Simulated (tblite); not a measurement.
**Geometry relaxation of C$_{4}$H$_{10}$ClGeN**

- system: C$_{4}$H$_{10}$ClGeN
- method: GFN2-xTB geometry optimisation, gas phase (tblite 0.8.0)

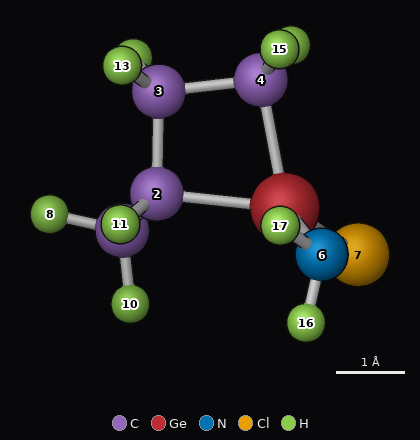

*The starting structure (ball-and-stick view, seen at a tilt; atoms are numbered from 1 in the order of the input). Sticks mark near contacts.*

Bond lengths as drawn: Cl–Ge 2.18 Å, C–C 1.52 to 1.54 Å, C–Ge 1.93 to 1.94 Å, C–H 1.10 to 1.12 Å, Ge–N 1.86 Å and H–N 1.04 to 1.05 Å.

Input:
```
{"job": {"xc": "GFN2-xTB", "basis": "xTB", "kind": "relax"}, "charge": 0, "multiplicity": 1}
C     -1.454700    -1.358000    -0.299300
C     -0.425500    -0.516700     0.433100
C     -0.887500     0.899400     0.771600
C      0.126600     1.662900    -0.094900
Ge     1.012200     0.056100    -0.717500
N      2.711900    -0.195200    -0.014600
Cl     0.786700    -0.352900    -2.842400
H     -2.310000    -1.568300     0.382400
H     -1.837100    -0.819400    -1.192300
H     -1.015500    -2.317600    -0.616800
H     -0.029500    -1.048300     1.337800
H     -1.940400     1.105100     0.433200
H     -0.774300     1.135600     1.858100
H     -0.346100     2.214200    -0.920900
H      0.804800     2.292100     0.528600
H      2.916200    -1.215900    -0.064200
H      2.655300     0.039000     1.008100
```

The first line tells a small driver script what to run in tblite; the rest is the geometry in Å.

Run on 1 CPU thread, shared host.

Launched with:
```bash
OMP_NUM_THREADS=1 python <driver script> task.json out
```

The program's output:
```
step      E/eV     max force
  0    -627.48561    2.559
  1    -627.71429    0.639
  2    -627.78686    0.668
  3    -627.85063    0.654
  4    -627.90825    0.590
  5    -627.94789    0.454
  6    -627.97094    0.352
  7    -627.98579    0.301
  8    -627.99844    0.379
  9    -628.00952    0.282
 10    -628.01843    0.223
 11    -628.02719    0.254
 12    -628.03906    0.363
 13    -628.05603    0.463
 14    -628.07472    0.410
 15    -628.08826    0.269
 16    -628.09535    0.170
 17    -628.09920    0.180
 18    -628.10265    0.148
 19    -628.10599    0.150
 20    -628.10887    0.163
 21    -628.11097    0.122
 22    -628.11255    0.109
 23    -628.11388    0.078
 24    -628.11511    0.108
 25    -628.11642    0.104
 26    -628.11793    0.106
 27    -628.11961    0.091
 28    -628.12135    0.115
 29    -628.12294    0.104
 30    -628.12428    0.085
 31    -628.12544    0.074
 32    -628.12643    0.083
 33    -628.12730    0.093
 34    -628.12807    0.071
 35    -628.12872    0.066
 36    -628.12924    0.053
 37    -628.12969    0.067
 38    -628.13013    0.067
 39    -628.13054    0.049
 40    -628.13088    0.045
 41    -628.13121    0.049
 42    -628.13163    0.055
 43    -628.13220    0.065
 44    -628.13281    0.058
 45    -628.13330    0.043
 46    -628.13365    0.037
 47    -628.13394    0.039
 48    -628.13422    0.055
 49    -628.13440    0.042
 50    -628.13455    0.034
 51    -628.13467    0.029
 52    -628.13485    0.029
 53    -628.13496    0.028
 54    -628.13508    0.024
 55    -628.13516    0.023
 56    -628.13525    0.022
 57    -628.13535    0.023
 58    -628.13542    0.022
 59    -628.13547    0.020
 60    -628.13552    0.017
 61    -628.13558    0.019
 62    -628.13563    0.016
 63    -628.13565    0.013
 64    -628.13567    0.010
 65    -628.13568    0.011
 66    -628.13571    0.012
 67    -628.13572    0.011
 68    -628.13574    0.009
 69    -628.13575    0.008
 70    -628.13576    0.009
 71    -628.13577    0.009
 72    -628.13579    0.010
 73    -628.13580    0.009
 74    -628.13582    0.012
 75    -628.13584    0.013
 76    -628.13587    0.012
 77    -628.13589    0.009
 78    -628.13590    0.006
 79    -628.13590    0.006
 80    -628.13591    0.006
 81    -628.13591    0.008
 82    -628.13592    0.006
 83    -628.13593    0.006
 84    -628.13593    0.007
 85    -628.13594    0.010
 86    -628.13595    0.010
 87    -628.13596    0.006
 88    -628.13596    0.004
 89    -628.13596    0.004
 90    -628.13597    0.005
 91    -628.13597    0.004
 92    -628.13597    0.003
 93    -628.13597    0.002
 94    -628.09324    0.886
 95    -628.12601    0.435
 96    -628.13413    0.245
 97    -628.13746    0.162
 98    -628.13849    0.080
 99    -628.13939    0.065
100    -628.13990    0.059
101    -628.14018    0.037
102    -628.14034    0.034
103    -628.14046    0.028
104    -628.14051    0.018
105    -628.14054    0.015
106    -628.14057    0.017
107    -628.14060    0.023
108    -628.14064    0.021
109    -628.14069    0.023
110    -628.14074    0.016
111    -628.14079    0.017
112    -628.14083    0.019
113    -628.14088    0.024
114    -628.14092    0.022
115    -628.14096    0.013
116    -628.14100    0.014
117    -628.14103    0.015
118    -628.14107    0.020
119    -628.14111    0.018
120    -628.14114    0.015
121    -628.14117    0.016
122    -628.14121    0.018
123    -628.14127    0.026
124    -628.14135    0.028
125    -628.14142    0.020
126    -628.14147    0.019
127    -628.14151    0.020
128    -628.14156    0.024
129    -628.14162    0.022
130    -628.14168    0.019
131    -628.14172    0.014
132    -628.14176    0.016
133    -628.14179    0.017
134    -628.14182    0.017
135    -628.14185    0.016
136    -628.14188    0.015
137    -628.14191    0.017
138    -628.14196    0.022
139    -628.14202    0.026
140    -628.14209    0.028
141    -628.14216    0.025
142    -628.14222    0.021
143    -628.14230    0.024
144    -628.14239    0.027
145    -628.14248    0.023
146    -628.14255    0.019
147    -628.14262    0.023
148    -628.14269    0.023
149    -628.14278    0.026
150    -628.14285    0.020
151    -628.14290    0.018
152    -628.14296    0.022
153    -628.14302    0.028
154    -628.14310    0.027
155    -628.14318    0.023
156    -628.14325    0.020
157    -628.14331    0.022
158    -628.14336    0.024
159    -628.14339    0.017
160    -628.14340    0.008
161    -628.14341    0.008
162    -628.14342    0.008
163    -628.14343    0.006
164    -628.14343    0.005
165    -628.14343    0.005
166    -628.14344    0.005
167    -628.14344    0.004
168    -628.14344    0.002
```

Trajectory as extended XYZ (Å, eV, eV/Å), 6 of the 12 frames kept, from step=0 to step=168:
```
17
Properties=species:S:1:pos:R:3:forces:R:3 step=0 energy=-627.48561
C    -1.4547   -1.3580   -0.2993   -0.8960  -0.3040   0.4460
C    -0.4255   -0.5167    0.4331   -0.9470  -2.0830   1.1450
C    -0.8875    0.8994    0.7716   -0.1630   0.2820  -0.1170
C     0.1266    1.6629   -0.0949    0.2990   2.1320   0.2050
Ge    1.0122    0.0561   -0.7175    0.9870   0.0050  -1.1450
N     2.7119   -0.1952   -0.0146    0.1470  -0.9180   0.8940
Cl    0.7867   -0.3529   -2.8424    0.2870   0.0110   0.4920
H    -2.3100   -1.5683    0.3824    0.3660   0.0230  -0.5530
H    -1.8371   -0.8194   -1.1923    0.2870  -0.3780   0.5830
H    -1.0155   -2.3176   -0.6168   -0.2130   0.4010   0.0740
H    -0.0295   -1.0483    1.3378   -0.6590   0.1380  -0.4730
H    -1.9404    1.1051    0.4332    0.9620  -0.2730   0.4920
H    -0.7743    1.1356    1.8581   -0.2400  -0.1570  -0.8800
H    -0.3461    2.2142   -0.9209    0.2050   0.3300   0.6350
H     0.8048    2.2921    0.5286   -0.7170   0.0920  -0.6780
H     2.9162   -1.2159   -0.0642    0.1170   0.9780   0.0970
H     2.6553    0.0390    1.0081    0.1790  -0.2790  -1.2190
17
Properties=species:S:1:pos:R:3:forces:R:3 step=30 energy=-628.12428
C    -1.6349   -1.3861   -0.2501   -0.0100  -0.0050  -0.0210
C    -0.5478   -0.5967    0.4517    0.0520  -0.0590  -0.0260
C    -0.9004    0.8802    0.7347   -0.0280  -0.0300   0.0080
C     0.1266    1.7150   -0.0595   -0.0210  -0.0080   0.0000
Ge    1.0764    0.0362   -0.6442   -0.0120  -0.0200   0.0560
N     2.8147   -0.1784   -0.0854    0.0300   0.0020  -0.0150
Cl    1.2201   -0.4144   -2.7118   -0.0360  -0.0270  -0.0720
H    -2.4910   -1.5399    0.4069   -0.0110   0.0530   0.0220
H    -1.9702   -0.8604   -1.1409   -0.0150   0.0170  -0.0320
H    -1.2702   -2.3652   -0.5558    0.0590   0.0060   0.0150
H    -0.2593   -1.1208    1.3646   -0.0110  -0.0130   0.0270
H    -1.9173    1.0876    0.4079   -0.0350   0.0580   0.0090
H    -0.8335    1.0966    1.7997   -0.0180   0.0030   0.0180
H    -0.3353    2.2757   -0.8689    0.0120   0.0350   0.0150
H     0.6868    2.4135    0.5577   -0.0100  -0.0030  -0.0290
H     3.2164   -1.0814   -0.2936    0.0750  -0.0020  -0.0030
H     3.0117    0.0506    0.8772   -0.0210  -0.0050   0.0290
17
Properties=species:S:1:pos:R:3:forces:R:3 step=61 energy=-628.13558
C    -1.6400   -1.3757   -0.2640    0.0000  -0.0010   0.0010
C    -0.5625   -0.6072    0.4739   -0.0030   0.0100   0.0100
C    -0.9087    0.8749    0.7433    0.0060   0.0110   0.0010
C     0.1291    1.6947   -0.0538   -0.0050   0.0020  -0.0010
Ge    1.0760    0.0049   -0.6173   -0.0160   0.0030  -0.0090
N     2.8320   -0.1345   -0.0857    0.0090  -0.0150   0.0030
Cl    1.1573   -0.4960   -2.6838    0.0010  -0.0010   0.0010
H    -2.5336   -1.4705    0.3534   -0.0040   0.0040   0.0020
H    -1.9099   -0.8672   -1.1875    0.0080   0.0010  -0.0070
H    -1.2890   -2.3749   -0.5147   -0.0010  -0.0080  -0.0070
H    -0.3152   -1.1360    1.3963    0.0090  -0.0010   0.0010
H    -1.9234    1.0969    0.4143    0.0090  -0.0030   0.0040
H    -0.8431    1.0982    1.8078   -0.0050  -0.0010  -0.0010
H    -0.3217    2.2717   -0.8579    0.0020  -0.0040   0.0000
H     0.7037    2.3820    0.5626   -0.0160  -0.0020   0.0010
H     3.3373   -0.9525   -0.3960   -0.0010   0.0060   0.0030
H     3.0046    0.0032    0.8994    0.0060  -0.0040  -0.0040
17
Properties=species:S:1:pos:R:3:forces:R:3 step=106 energy=-628.14057
C    -1.6546   -1.2894   -0.3240   -0.0050   0.0020   0.0000
C    -0.5561   -0.6248    0.4818    0.0110  -0.0130  -0.0010
C    -0.8410    0.8481    0.8443   -0.0080  -0.0030   0.0050
C     0.0574    1.6757   -0.0953    0.0050  -0.0050  -0.0020
Ge    1.0719    0.0082   -0.6139    0.0040   0.0040  -0.0050
N     2.8294   -0.0954   -0.0744   -0.0040   0.0040   0.0010
Cl    1.1719   -0.5157   -2.6746    0.0080  -0.0100  -0.0020
H    -2.5620   -1.3881    0.2724   -0.0010   0.0020   0.0010
H    -1.8866   -0.7055   -1.2130    0.0050   0.0050   0.0020
H    -1.3426   -2.2830   -0.6415   -0.0070   0.0060  -0.0030
H    -0.3423   -1.2298    1.3645   -0.0020  -0.0030   0.0030
H    -1.8955    1.0914    0.7183   -0.0030  -0.0010   0.0060
H    -0.5720    1.0359    1.8837   -0.0010   0.0010   0.0010
H    -0.5029    2.1044   -0.9238   -0.0010   0.0060   0.0010
H     0.5873    2.4838    0.4020    0.0000  -0.0010  -0.0060
H     3.3426   -0.9129   -0.3730    0.0020   0.0060   0.0020
H     3.0010    0.0574    0.9086   -0.0030   0.0010  -0.0040
17
Properties=species:S:1:pos:R:3:forces:R:3 step=137 energy=-628.14191
C    -1.6714   -1.2718   -0.3327    0.0040  -0.0010  -0.0020
C    -0.5575   -0.6392    0.4784   -0.0080   0.0080   0.0030
C    -0.8222    0.8338    0.8552    0.0000   0.0030   0.0040
C     0.0530    1.6589   -0.1082    0.0010  -0.0080   0.0000
Ge    1.0696   -0.0092   -0.6222    0.0010  -0.0010  -0.0170
N     2.8212   -0.0656   -0.0632    0.0010  -0.0020   0.0040
Cl    1.2027   -0.5788   -2.6701    0.0010   0.0050   0.0010
H    -2.5762   -1.3663    0.2684    0.0010   0.0030  -0.0010
H    -1.8997   -0.6680   -1.2092    0.0060   0.0100   0.0030
H    -1.3799   -2.2641   -0.6719    0.0050  -0.0060   0.0010
H    -0.3529   -1.2574    1.3542    0.0000  -0.0050  -0.0050
H    -1.8785    1.0850    0.7664   -0.0070  -0.0010   0.0000
H    -0.5178    1.0146    1.8859    0.0040   0.0050   0.0060
H    -0.5244    2.0831   -0.9274   -0.0010  -0.0100   0.0080
H     0.5919    2.4701    0.3747   -0.0060   0.0010  -0.0110
H     3.3717   -0.8597   -0.3571   -0.0080  -0.0050   0.0000
H     2.9762    0.0949    0.9209    0.0060   0.0030   0.0060
17
Properties=species:S:1:pos:R:3:forces:R:3 step=168 energy=-628.14344
C    -1.6765   -1.2401   -0.3507    0.0000  -0.0010   0.0000
C    -0.5533   -0.6518    0.4806    0.0010   0.0010  -0.0010
C    -0.7913    0.8175    0.8824    0.0010   0.0010   0.0000
C     0.0274    1.6382   -0.1309    0.0000   0.0000  -0.0010
Ge    1.0717   -0.0198   -0.6238    0.0000   0.0020   0.0010
N     2.8179   -0.0545   -0.0458   -0.0010   0.0010   0.0000
Cl    1.2325   -0.6067   -2.6646    0.0000  -0.0010  -0.0020
H    -2.5863   -1.3288    0.2435   -0.0010  -0.0010   0.0000
H    -1.8864   -0.6082   -1.2120    0.0010   0.0000  -0.0010
H    -1.4053   -2.2298   -0.7134    0.0020  -0.0010  -0.0010
H    -0.3645   -1.2946    1.3419    0.0000   0.0020   0.0010
H    -1.8502    1.0744    0.8650    0.0000   0.0000   0.0010
H    -0.4168    0.9918    1.8914    0.0000  -0.0010   0.0010
H    -0.5894    2.0015   -0.9508   -0.0010   0.0000   0.0010
H     0.5430    2.4911    0.3022    0.0010  -0.0020   0.0000
H     3.3677   -0.8609   -0.3061   -0.0020   0.0000   0.0010
H     2.9656    0.1409    0.9334   -0.0010  -0.0010   0.0000
```

Results in brief:

- outcome: converged
- total energy: −628.1434 eV
- wall time: 0.83 s
- peak memory: 0.18 GiB

Hardware: one thread of Arm Neoverse N1. The machine was shared with other jobs.
